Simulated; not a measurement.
# Ga4AsN3: what a guessed cell relaxes into, part 2 of 3

Where does this trial cell of Ga4AsN3 go when cell and atoms are let free?

DFT PBE, scalar-relativistic, plane waves, PAW. Earlier steps stand in the parts before.

## 3. Coarse relaxation

File input.yaml:

```yaml
crystal:
  lattice:
    - [3.57213116, 0.0, 0.0]
    - [0.0, 3.57213116, 0.0]
    - [0.0, 0.0, 10.10351265]
  atoms:
    - { symbol: Ga, position: [0.0, 0.0, 0.0] }
    - { symbol: Ga, position: [0.5, 0.5, 0.25] }
    - { symbol: Ga, position: [0.0, 0.0, 0.5] }
    - { symbol: Ga, position: [0.5, 0.5, 0.75] }
    - { symbol: As, position: [0.5, 0.5, 0.0] }
    - { symbol: "N", position: [0.0, 0.0, 0.75] }
    - { symbol: "N", position: [0.0, 0.0, 0.25] }
    - { symbol: "N", position: [0.5, 0.5, 0.5] }
basis:
  ecutwfc: 420
kpoints:
  mp_grid: { grid: [6, 6, 2] }
hamiltonian:
  xc: pbe
scf:
  occupations: { method: gaussian, width: 0.1 }
  lower_state_search: "off"
output:
  forces: true
  stress: true
  eigenvalues: true
relax:
  adjacent_minimum: "off"
  f_tol: 0.04
  max_steps: 70
  cell: { stress_tol: 0.4 }
```

Launch:

```sh
$ dft run input.yaml --threads 1 --pin off --max-ram 2560MiB --backend cpu --events-out ev --progress --plain --runs-dir out
```

The log of the run:

```text
Warning: RAYON_NUM_THREADS=1 ignored (pool sized by the plan → 1); use --threads N
Engine: dft, x86_64-unknown-linux-gnu
Pseudopotentials: kind: paw
Pseudopotential: Ga, paw, valence charge 13, recommended cutoff 420 eV (normal), Ga.paw
Pseudopotential: As, paw, valence charge 15, recommended cutoff 420 eV (normal), As.paw
Pseudopotential: N, paw, valence charge 5, recommended cutoff 420 eV (normal), N.paw
Functional definition: PBE
  parameter kappa = 0.804
  parameter beta = 0.06672455060314922
  exchange = pbe_x(kappa = kappa, mu = beta*pi^2/3)
  correlation = pbe_c(beta = beta)
Crystal: 8 atoms, lattice volume = 128.922 Å³
Basis set: ecut = 420 eV, 2509 PW (Γ), exchange–correlation on 48×48×144 points (8 copies of the dense FFT grid, shifted against one another)
Bands: 50, of which v1, the nominal top of the filled ones, is band 41 counted from 1 (40 counted from 0)
Symmetry: 16 space group operations
Space group: P4/mmm (ITA 123), of the structure as read, at distance tolerance 5.1e-5 Å
k-points: 20 of 72
Non-local potential: Ga, projectors of the file, l = 0: 2, l = 1: 2, l = 2: 3, l = 3: 1
Non-local potential: As, projectors of the file, l = 0: 2, l = 1: 2, l = 2: 3, l = 3: 1
Non-local potential: N, projectors of the file, l = 0: 2, l = 1: 2, l = 2: 1
PAW form: soft (Blöchl's): semilocal exchange-correlation on the pseudo side does not see the compensation charge
PAW one-centre angular grid: Ga, 590 points (default); XC on 64 Gauss nodes
PAW one-centre angular grid: As, 590 points (default); XC on 64 Gauss nodes
PAW one-centre angular grid: N, 110 points (default); XC on 64 Gauss nodes
Initial density: superposition of atomic densities (neutral atoms: chi_scale 0, normalization atom), corrected by the library's trained network
Initial wavefunctions: pseudopotential atomic-orbital guess
Functional: x = pbe(κ = 0.804, μ = 0.2195149727645171), c = pbe(β = 0.06672455060314922)
SCF iter   1: F=—  HF=-21133.927417 eV  |F-HF|=—  |Δ(HF+E_count)|=         —  Δρ=4.41e-3  dr2=9.48e-2  ethr=1.77e-3  ⟨swp⟩=7.0  Hψ=3923  notcnv=0  defer=2
preconditioner: auto → Kerker (q_TF=auto, 2.530 Å⁻¹)  [metal: Δε(μ)=0.034 eV  Ē_g=14.120 eV  σ=0.100 eV  W_gap=0.19  n_scr=32 (ndim 8)  ℏωp=27.7 eV  f_vac=0.000  D(μ)=5.39/eV (n_scr^D=48)]
SCF iter   2: F=—  HF=-21133.920958 eV  |F-HF|=—  |Δ(HF+E_count)|=   6.46e-3  Δρ=2.64e-3  dr2=4.46e-2  ethr=1.16e-4  ⟨swp⟩=1.0  Hψ=1160  notcnv=0  defer=2
SCF iter   3: F=—  HF=-21133.918162 eV  |F-HF|=—  |Δ(HF+E_count)|=   2.80e-3  Δρ=1.20e-3  dr2=4.13e-3  ethr=5.44e-5  ⟨swp⟩=2.2  Hψ=1662  notcnv=0  defer=2
SCF iter   4: F=—  HF=-21133.916604 eV  |F-HF|=—  |Δ(HF+E_count)|=   1.56e-3  Δρ=6.87e-4  dr2=1.66e-3  ethr=5.03e-6  ⟨swp⟩=2.0  Hψ=1339  notcnv=0  defer=2
SCF iter   5: F=—  HF=-21133.916391 eV  |F-HF|=—  |Δ(HF+E_count)|=   2.13e-4  Δρ=2.34e-4  dr2=2.13e-4  ethr=2.02e-6  ⟨swp⟩=2.0  Hψ=1170  notcnv=0  defer=2
SCF iter   6: F=—  HF=-21133.916365 eV  |F-HF|=—  |Δ(HF+E_count)|=   2.56e-5  Δρ=9.02e-5  dr2=1.93e-5  ethr=2.60e-7  ⟨swp⟩=2.5  Hψ=1723  notcnv=0  defer=2
SCF iter   7: F=—  HF=-21133.916212 eV  |F-HF|=—  |Δ(HF+E_count)|=   1.53e-4  Δρ=4.37e-5  dr2=5.62e-6  ethr=2.36e-8  ⟨swp⟩=2.0  Hψ=1765  notcnv=0  defer=2
SCF iter   8: F=—  HF=-21133.916212 eV  |F-HF|=—  |Δ(HF+E_count)|=   6.28e-7  Δρ=1.66e-5  dr2=7.15e-7  ethr=6.85e-9  ⟨swp⟩=2.2  Hψ=1698  notcnv=0  defer=2
SCF iter   9: F=—  HF=-21133.916212 eV  |F-HF|=—  |Δ(HF+E_count)|=   1.88e-7  Δρ=1.06e-5  dr2=1.12e-7  ethr=8.72e-10  ⟨swp⟩=2.0  Hψ=1736  notcnv=0  defer=2
SCF iter  10: F=-21133.916212 eV  HF=-21133.916212 eV  |F-HF|=3.18e-9  |Δ(HF+E_count)|=   6.25e-8  Δρ=3.60e-6  dr2=1.36e-8  ethr=1.22e-10  ⟨swp⟩=9.3  Hψ=4232  notcnv=0
SCF 1 converged in 10 iterations: F = -21133.916212 eV  dr2 = 1.36e-8
relax step   1: F+E_penalty+E_count = -21133.91621164 eV  Δ(F+E_penalty+E_count) = +0.000e0 eV  max|allowed force component| = 1.825e0 eV/Å  Δτ_max = 0.0000 Å  P = -17.112 GPa  Ω = 128.922 Å³  (10 SCF iters, dr2 threshold 1.00e-7 eV, accepted)
Crystal: 8 atoms, lattice volume = 112.981 Å³
Basis set: ecut = 420 eV, 2205 PW (Γ), exchange–correlation on 48×48×144 points (8 copies of the dense FFT grid, shifted against one another)
Initial density: handed on by an earlier stage of this run
Initial wavefunctions: those handed on with the density
iter 1 solved again at ethr=5.68e-4 eV; its pass at ethr=3.10e-3 eV (dr2=4.66e-1 eV) is discarded
SCF iter   1: F=—  HF=-21136.134496 eV  |F-HF|=—  |Δ(HF+E_count)|=         —  Δρ=2.39e-2  dr2=4.66e-1  ethr=5.68e-4  ⟨swp⟩=1.4  Hψ=4454  notcnv=0
preconditioner: auto → Kerker (q_TF=auto, 2.586 Å⁻¹)  [metal: Δε(μ)=0.043 eV  Ē_g=14.827 eV  σ=0.100 eV  W_gap=0.24  n_scr=26 (ndim 8)  ℏωp=29.6 eV  f_vac=0.000  D(μ)=2.87/eV (n_scr^D=18)]
SCF iter   2: F=—  HF=-21136.054866 eV  |F-HF|=—  |Δ(HF+E_count)|=   7.96e-2  Δρ=1.19e-2  dr2=1.27e-1  ethr=5.68e-4  ⟨swp⟩=2.0  Hψ=1240  notcnv=0
SCF iter   3: F=—  HF=-21136.032711 eV  |F-HF|=—  |Δ(HF+E_count)|=   2.22e-2  Δρ=2.14e-3  dr2=1.06e-2  ethr=1.55e-4  ⟨swp⟩=2.0  Hψ=1741  notcnv=0
SCF iter   4: F=—  HF=-21136.031500 eV  |F-HF|=—  |Δ(HF+E_count)|=   1.21e-3  Δρ=1.14e-3  dr2=5.72e-3  ethr=1.30e-5  ⟨swp⟩=2.0  Hψ=1367  notcnv=0
SCF iter   5: F=—  HF=-21136.030714 eV  |F-HF|=—  |Δ(HF+E_count)|=   7.86e-4  Δρ=3.90e-4  dr2=1.56e-3  ethr=6.98e-6  ⟨swp⟩=2.0  Hψ=1247  notcnv=0
SCF iter   6: F=—  HF=-21136.030560 eV  |F-HF|=—  |Δ(HF+E_count)|=   1.55e-4  Δρ=1.29e-4  dr2=2.15e-4  ethr=1.91e-6  ⟨swp⟩=2.3  Hψ=1455  notcnv=0
SCF iter   7: F=—  HF=-21136.030577 eV  |F-HF|=—  |Δ(HF+E_count)|=   1.77e-5  Δρ=7.84e-5  dr2=2.67e-5  ethr=2.63e-7  ⟨swp⟩=2.2  Hψ=1718  notcnv=0
SCF iter   8: F=—  HF=-21136.030569 eV  |F-HF|=—  |Δ(HF+E_count)|=   8.39e-6  Δρ=3.37e-5  dr2=4.16e-6  ethr=3.26e-8  ⟨swp⟩=2.0  Hψ=1644  notcnv=0
SCF iter   9: F=—  HF=-21136.030570 eV  |F-HF|=—  |Δ(HF+E_count)|=   5.52e-7  Δρ=2.21e-5  dr2=1.07e-6  ethr=9.76e-10  ⟨swp⟩=6.9  Hψ=4440  notcnv=0
SCF iter  10: F=-21136.030569 eV  HF=-21136.030569 eV  |F-HF|=2.10e-7  |Δ(HF+E_count)|=   4.58e-7  Δρ=1.03e-5  dr2=2.20e-7  ethr=9.76e-10  ⟨swp⟩=5.2  Hψ=4035  notcnv=0
SCF 2 converged in 10 iterations: F = -21136.030569 eV  dr2 = 2.20e-7
relax step   2: F+E_penalty+E_count = -21136.03056894 eV  Δ(F+E_penalty+E_count) = -2.114e0 eV  max|allowed force component| = 1.413e0 eV/Å  Δτ_max = 0.1526 Å  P = -12.591 GPa  Ω = 112.981 Å³  energy of the carried Pulay correction = +2.679e-2 eV  (10 SCF iters, dr2 threshold 8.00e-7 eV, accepted)
Crystal: 8 atoms, lattice volume = 101.596 Å³
Basis set: ecut = 420 eV, 1983 PW (Γ), exchange–correlation on 48×48×144 points (8 copies of the dense FFT grid, shifted against one another)
iter 1 solved again at ethr=6.56e-4 eV; its pass at ethr=3.10e-3 eV (dr2=5.38e-1 eV) is discarded
SCF iter   1: F=—  HF=-21137.373292 eV  |F-HF|=—  |Δ(HF+E_count)|=         —  Δρ=2.70e-2  dr2=5.38e-1  ethr=6.56e-4  ⟨swp⟩=1.5  Hψ=5199  notcnv=0
preconditioner: auto → Kerker (q_TF=auto, 2.633 Å⁻¹)  [metal: Δε(μ)=0.077 eV  Ē_g=15.479 eV  σ=0.100 eV  W_gap=0.41  n_scr=26 (ndim 8)  ℏωp=31.3 eV  f_vac=0.000  D(μ)=1.53/eV (n_scr^D=4)]
SCF iter   2: F=—  HF=-21137.277367 eV  |F-HF|=—  |Δ(HF+E_count)|=   9.59e-2  Δρ=1.33e-2  dr2=1.39e-1  ethr=6.56e-4  ⟨swp⟩=2.0  Hψ=1308  notcnv=0
SCF iter   3: F=—  HF=-21137.253830 eV  |F-HF|=—  |Δ(HF+E_count)|=   2.35e-2  Δρ=2.35e-3  dr2=1.31e-2  ethr=1.70e-4  ⟨swp⟩=2.2  Hψ=1672  notcnv=0
SCF iter   4: F=—  HF=-21137.253512 eV  |F-HF|=—  |Δ(HF+E_count)|=   3.18e-4  Δρ=1.41e-3  dr2=6.77e-3  ethr=1.60e-5  ⟨swp⟩=2.0  Hψ=1475  notcnv=0  defer=1
SCF iter   5: F=—  HF=-21137.251909 eV  |F-HF|=—  |Δ(HF+E_count)|=   1.60e-3  Δρ=5.41e-4  dr2=1.65e-3  ethr=8.25e-6  ⟨swp⟩=2.0  Hψ=1488  notcnv=0  defer=1
SCF iter   6: F=—  HF=-21137.251776 eV  |F-HF|=—  |Δ(HF+E_count)|=   1.33e-4  Δρ=2.70e-4  dr2=3.70e-4  ethr=2.02e-6  ⟨swp⟩=2.5  Hψ=1743  notcnv=0  defer=1
SCF iter   7: F=—  HF=-21137.251782 eV  |F-HF|=—  |Δ(HF+E_count)|=   5.51e-6  Δρ=1.47e-4  dr2=4.24e-5  ethr=4.51e-7  ⟨swp⟩=2.0  Hψ=1667  notcnv=0  defer=1
SCF iter   8: F=—  HF=-21137.251762 eV  |F-HF|=—  |Δ(HF+E_count)|=   1.96e-5  Δρ=7.15e-5  dr2=8.78e-6  ethr=5.17e-8  ⟨swp⟩=2.0  Hψ=1800  notcnv=0  defer=1
SCF iter   9: F=—  HF=-21137.251762 eV  |F-HF|=—  |Δ(HF+E_count)|=   5.32e-7  Δρ=2.95e-5  dr2=1.94e-6  ethr=1.07e-8  ⟨swp⟩=2.0  Hψ=1728  notcnv=0  defer=1
SCF iter  10: F=-21137.251761 eV  HF=-21137.251761 eV  |F-HF|=4.40e-7  |Δ(HF+E_count)|=   3.71e-7  Δρ=1.57e-5  dr2=5.17e-7  ethr=9.76e-10  ⟨swp⟩=8.2  Hψ=5038  notcnv=0
SCF 3 converged in 10 iterations: F = -21137.251761 eV  dr2 = 5.17e-7
relax step   3: F+E_penalty+E_count = -21137.25176094 eV  Δ(F+E_penalty+E_count) = -1.221e0 eV  max|allowed force component| = 1.042e0 eV/Å  Δτ_max = 0.1435 Å  P = -2.242 GPa  Ω = 101.596 Å³  energy of the carried Pulay correction = +4.820e-2 eV  (10 SCF iters, dr2 threshold 8.00e-7 eV, accepted)
[... 14 lines left out ...]
relax step   4: F+E_penalty+E_count = -21137.33108195 eV  Δ(F+E_penalty+E_count) = -7.932e-2 eV  max|allowed force component| = 9.023e-1 eV/Å  Δτ_max = 0.1902 Å  P = +6.186 GPa  Ω = 98.781 Å³  energy of the carried Pulay correction = +5.383e-2 eV  (9 SCF iters, dr2 threshold 8.00e-7 eV, accepted)
[... 11 lines left out ...]
relax step   5: F+E_penalty+E_count = -21137.43255663 eV  Δ(F+E_penalty+E_count) = -1.015e-1 eV  max|allowed force component| = 5.893e-2 eV/Å  Δτ_max = 0.0483 Å  P = +0.577 GPa  Ω = 101.429 Å³  energy of the carried Pulay correction = +4.853e-2 eV  (6 SCF iters, dr2 threshold 8.00e-7 eV, accepted)
[... 10 lines left out ...]
relax step   6: F+E_penalty+E_count = -21137.43261290 eV  Δ(F+E_penalty+E_count) = -5.627e-5 eV  max|allowed force component| = 6.382e-2 eV/Å  Δτ_max = 0.0088 Å  P = +0.123 GPa  Ω = 101.888 Å³  energy of the carried Pulay correction = +4.763e-2 eV  (6 SCF iters, dr2 threshold 8.00e-7 eV, accepted)
[... 11 lines left out ...]
relax step   7: F+E_penalty+E_count = -21137.43269706 eV  Δ(F+E_penalty+E_count) = -8.417e-5 eV  max|allowed force component| = 1.737e-3 eV/Å  Δτ_max = 0.0030 Å  P = -0.015 GPa  Ω = 101.978 Å³  energy of the carried Pulay correction = +4.745e-2 eV  (6 SCF iters, dr2 threshold 2.55e-7 eV, accepted)
Basis set: ecut = 420 eV, 1999 PW (Γ), exchange–correlation on 48×48×128 points (8 copies of the dense FFT grid, shifted against one another)
Initial wavefunctions: pseudopotential atomic-orbital guess (no wavefunctions were taken with the density)
iter 1 solved again at ethr=1.13e-7 eV; its pass at ethr=3.10e-3 eV (dr2=9.25e-5 eV) is discarded
SCF iter   1: F=—  HF=-21137.411727 eV  |F-HF|=—  |Δ(HF+E_count)|=         —  Δρ=5.76e-4  dr2=7.12e-5  ethr=1.13e-7  ⟨swp⟩=2.5  Hψ=6210  notcnv=0
preconditioner: auto → Resta (q_TF=auto, 2.631 Å⁻¹)  ε∞=5.1  [insulator: Δε(μ)=0.319 eV  Ē_g=15.462 eV  σ=0.100 eV  W_gap=0.52  n_scr=26 (ndim 8)  ℏωp=31.2 eV  f_vac=0.000  D(μ)=1.94/eV (n_scr^D=4)  ε∞_Penn≈5.1]
SCF iter   2: F=—  HF=-21137.411804 eV  |F-HF|=—  |Δ(HF+E_count)|=   7.70e-5  Δρ=4.07e-4  dr2=5.50e-5  ethr=8.68e-8  ⟨swp⟩=2.0  Hψ=1721  notcnv=0
SCF iter   3: F=—  HF=-21137.411899 eV  |F-HF|=—  |Δ(HF+E_count)|=   9.51e-5  Δρ=8.55e-5  dr2=1.73e-6  ethr=6.71e-8  ⟨swp⟩=2.0  Hψ=1623  notcnv=0
SCF iter   4: F=—  HF=-21137.411888 eV  |F-HF|=—  |Δ(HF+E_count)|=   1.09e-5  Δρ=1.57e-5  dr2=1.53e-7  ethr=2.11e-9  ⟨swp⟩=2.0  Hψ=1755  notcnv=0
SCF iter   5: F=—  HF=-21137.411888 eV  |F-HF|=—  |Δ(HF+E_count)|=   2.37e-7  Δρ=5.17e-6  dr2=1.08e-8  ethr=1.87e-10  ⟨swp⟩=2.0  Hψ=1727  notcnv=0
SCF iter   6: F=—  HF=-21137.411888 eV  |F-HF|=—  |Δ(HF+E_count)|=   1.75e-8  Δρ=2.32e-6  dr2=1.91e-9  ethr=6.24e-12  ⟨swp⟩=5.4  Hψ=3914  notcnv=0
SCF iter   7: F=-21137.411888 eV  HF=-21137.411888 eV  |F-HF|=1.16e-10  |Δ(HF+E_count)|=  3.17e-10  Δρ=6.75e-7  dr2=1.02e-10  ethr=2.33e-12  ⟨swp⟩=4.2  Hψ=3433  notcnv=0
SCF 8 converged in 7 iterations: F = -21137.411888 eV  dr2 = 1.02e-10
relax step   8: F+E_penalty+E_count = -21137.41188841 eV  Δ(F+E_penalty+E_count) = +2.081e-2 eV  max|allowed force component| = 2.189e-3 eV/Å  Δτ_max = 0.0000 Å  P = -0.285 GPa  Ω = 101.978 Å³  stress off target by 3.37e-1 GPa  SCF on the basis re-selected at this cell (its energy is not comparable with the rows above)  (7 SCF iters)
basis re-selected at this cell: Δ(F+E_penalty+E_count) = +2.081e-2 eV, ΔP = -0.270 GPa vs the last step (what re-selecting the basis moved, of the pressure what is left beyond the Pulay correction that the steps carried, after the strain that the cell walked since its last selection, with what the two solves' SCF thresholds leave and, on support functions, any second-order correction that the steps lacked; it is no measure of the basis error at this ecutwfc). The dense FFT grid was sized anew with the basis: this SCF ran on 24×24×64 points, the steps before it on 24×24×72, so part of this shift can come from that change (see relax.cell in the input reference). This SCF's stress stands 3.37e-1 GPa from its target on what of the cell is left free (relax.cell.stress_tol is 4.00e-1 GPa) and its largest allowed force component is 2.19e-3 eV/Å (relax.f_tol is 4.00e-2 eV/Å): within both
SCF converged after 7 iterations
Free energy (F): -21137.411888 eV
Harris-Foulkes:  -21137.411888 eV  (|F-HF|=1.16e-10)
Internal energy: -21137.402202 eV  (E = F + TS)
E sigma→0 (E₀):  -21137.407045 eV
Entropy (-TS):   -0.009686 eV (-1.211 meV/atom)
Fermi energy:    10.864291 eV
--- Per-component energies (eV) ---
  E_band       = -219.701521
  E_kinetic    = 948.825046
  E_local      = -8890.147901  (includes V_loc(G=0)·N_el)
  E_nonlocal   = 1178.040995
  E_hartree    = 4286.103417
  E_xc         = -532.084642
  E_vxc        = -536.193646  (∫ρ·V_xc dr)
  E_paw        = -10184.676808  (= ΣΔE_a)
  E_vpaw       = -1492.432784  (= ΣTr[D̂ρ^β])
  E_aug_tail   = -0.000176  (compensation charges beyond the density's cutoff)
  E_ewald      = -7943.462132
  E_smearing   = -0.009686  (= −TS)
  E_closure    = 0.000000  (closes the sum)
  Σ components = -21137.411888   (vs F -21137.411888, Δ=0.00e0)
--- Forces (eV/Å), atoms counted from 1 ---
  atom   1  Ga     0.00000000     0.00000000     0.00000000
  atom   2  Ga     0.00000000     0.00000000     0.00218926
  atom   3  Ga     0.00000000     0.00000000     0.00000000
  atom   4  Ga     0.00000000     0.00000000    -0.00218926
  atom   5  As    -0.00000000     0.00000000     0.00000000
  atom   6  N      0.00000000     0.00000000    -0.00119441
  atom   7  N      0.00000000     0.00000000     0.00119441
  atom   8  N      0.00000000     0.00000000     0.00000000
  max |Σ_I F_I| component: 9.47e-30 eV/Å
--- Stress (GPa, compression-positive) ---
       -0.259744       0.000000       0.000000
        0.000000      -0.259744       0.000000
        0.000000       0.000000      -0.336655
  P = ⅓ Tr σ = -0.2854 GPa (-2.854 kbar)
--- Band table (eV; the first three rows and the last of 20) ---
  k-point 0: bands = ["-24.6401", "-24.6233", "-24.5652", "-24.5583", "-24.5583", "-4.8980", "-4.5367", "-4.2421", "-4.2288", "-4.1903", "-4.0721", "-4.0721", "-3.7610", "-3.4270", "-3.4129", "-3.3405", "-3.3405", "-3.3372", "-3.3372", "-3.3298", "-3.3192", "-3.1581", "-3.0883", "-3.0650", "-2.9712", "-2.9712", "-2.8499", "-2.7116", "-0.1022", "4.9247", "5.9776", "6.9922", "8.0647", "8.0647", "9.3134", "9.3134", "9.4263", "9.5040", "9.5040", "10.1902", "10.7639", "10.7639", "12.1344", "13.6832", "14.2923", "15.7640", "18.1888", "18.2764", "18.5991", "19.3676"]
  k-point 1: bands = ["-24.6401", "-24.6233", "-24.5652", "-24.5583", "-24.5583", "-4.7983", "-4.5992", "-4.2287", "-4.2138", "-4.1903", "-4.0722", "-4.0722", "-3.7916", "-3.4625", "-3.4272", "-3.4126", "-3.3394", "-3.3394", "-3.3382", "-3.3382", "-3.3299", "-3.3191", "-3.1581", "-3.0829", "-3.0650", "-2.9714", "-2.9714", "-1.7105", "-0.6441", "5.0159", "5.7814", "8.1864", "8.1864", "8.2380", "8.3633", "8.7996", "8.7996", "10.1199", "10.1199", "10.4348", "10.5442", "10.5442", "11.4879", "13.7238", "14.2631", "15.7840", "17.8971", "18.7219", "20.1060", "20.1060"]
  k-point 2: bands = ["-24.6403", "-24.6208", "-24.5639", "-24.5591", "-24.5582", "-4.7208", "-4.4373", "-4.2227", "-4.2118", "-4.1493", "-4.0887", "-4.0711", "-3.6816", "-3.4113", "-3.4000", "-3.3643", "-3.3569", "-3.3501", "-3.3447", "-3.3383", "-3.3260", "-3.1439", "-3.0749", "-3.0271", "-3.0120", "-2.9660", "-2.7130", "-2.5293", "-0.2266", "5.1635", "5.4065", "6.0149", "6.3114", "8.3776", "8.5849", "9.3608", "9.5919", "9.6952", "9.7294", "9.9926", "10.8599", "11.4738", "13.6924", "14.2082", "14.7738", "16.6302", "17.3769", "17.7885", "18.6295", "19.3536"]
  k-point 19: bands = ["-24.6478", "-24.6033", "-24.5613", "-24.5613", "-24.5574", "-4.6760", "-4.4282", "-4.1689", "-4.1350", "-4.1116", "-4.1116", "-4.0449", "-3.8064", "-3.4846", "-3.3917", "-3.3917", "-3.3779", "-3.3779", "-3.2747", "-3.2745", "-3.1946", "-3.1463", "-3.0267", "-2.9949", "-2.9949", "-1.1036", "-1.0172", "-0.6750", "1.3036", "4.7248", "4.7248", "5.3353", "5.3353", "5.9091", "6.1450", "6.9431", "7.1771", "7.4581", "7.4581", "8.8254", "8.8254", "10.0660", "12.0314", "13.4147", "13.5448", "16.4224", "16.4224", "17.9969", "19.3210", "19.3210"]
--- Relaxed structure (7 steps of the walk, 7 accepted, 1 SCFs on fresh bases) ---
  F+E_penalty+E_count = -21137.41188841 eV   max|allowed force component| = 2.189e-3 eV/Å   (the final SCF, on the basis selected at the relaxed cell)
  cell:  # Å, volume = 101.9778 Å³
    - [3.349430124512684, 3.60887102989741e-33, 0.0]
    - [2.5194005303057392e-33, 3.349430124512684, 0.0]
    - [0.0, 0.0, 9.089994273994941]
  atoms:
    - { symbol: Ga, position: [1.076103845140995e-34, 9.274119022563864e-36, 3.4875564396684252e-19] }
    - { symbol: Ga, position: [0.5000000000000001, 0.5000000000000001, 0.28614858557727885] }
    - { symbol: Ga, position: [2.3433336843671523e-35, 6.523885731298806e-37, 0.5000000000000001] }
    - { symbol: Ga, position: [0.5000000000000001, 0.5000000000000001, 0.7138514144227213] }
    - { symbol: As, position: [0.5000000000000001, 0.5000000000000001, 3.4875564396684252e-19] }
    - { symbol: N, position: [5.407667804410254e-35, 3.607470230989315e-36, 0.7189994868687072] }
    - { symbol: N, position: [5.072012649508625e-35, -1.1773433631855891e-35, 0.281000513131293] }
    - { symbol: N, position: [0.5000000000000001, 0.5000000000000001, 0.5000000000000001] }
```

Run time: 2.6 min. Hardware: 1 thread of Intel Xeon at 2.50GHz (Skylake/Cascade Lake), shared host; peak memory 0.48 GiB.

Relaxation path:

| step | energy from step 1 (eV/cell) | largest force component (eV/Å) | pressure (GPa) | volume (Å³) |
| --- | --- | --- | --- | --- |
| 1 | 0.0000 | 1.8247 | -17.11 | 128.92 |
| 2 | -2.1144 | 1.4130 | -12.59 | 112.98 |
| 3 | -3.3355 | 1.0420 | -2.24 | 101.60 |
| 4 | -3.4149 | 0.9023 | 6.19 | 98.78 |
| 5 | -3.5163 | 0.0589 | 0.58 | 101.43 |
| 6 | -3.5164 | 0.0638 | 0.12 | 101.89 |
| 7 | -3.5165 | 0.0017 | -0.02 | 101.98 |
| 8 | -3.4957 | 0.0022 | -0.29 | 101.98 |

Step 1 is the start. Step 8 repeats the geometry before it on a plane-wave basis chosen anew for that cell, so its energy need not be comparable with the rows above.

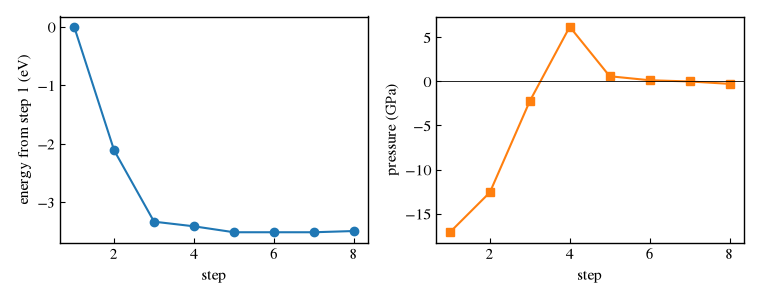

Energy and pressure along the relaxation.

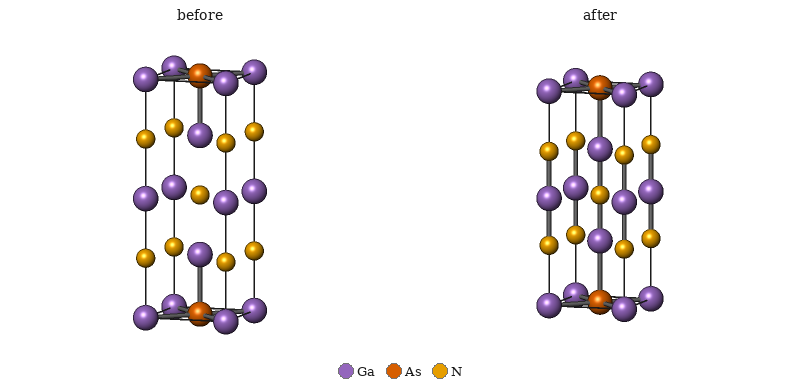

Before and after, at one scale.

|  | before | after | change |
| --- | --- | --- | --- |
| a (Å) | 3.572 | 3.349 | -6.2 % |
| b (Å) | 3.572 | 3.349 | -6.2 % |
| c (Å) | 10.104 | 9.090 | -10.0 % |
| volume (Å³/atom) | 16.12 | 12.75 | -20.9 % |
| shortest distance (Å) | 2.526 | 1.944 | -23.0 % |
| space group (0.01 Å) | P4/mmm | P4/mmm | same |

Forces and stress were held to the start's 16 operations: a distortion of lower symmetry was not tested.

(Continued in part 3 of 3.)
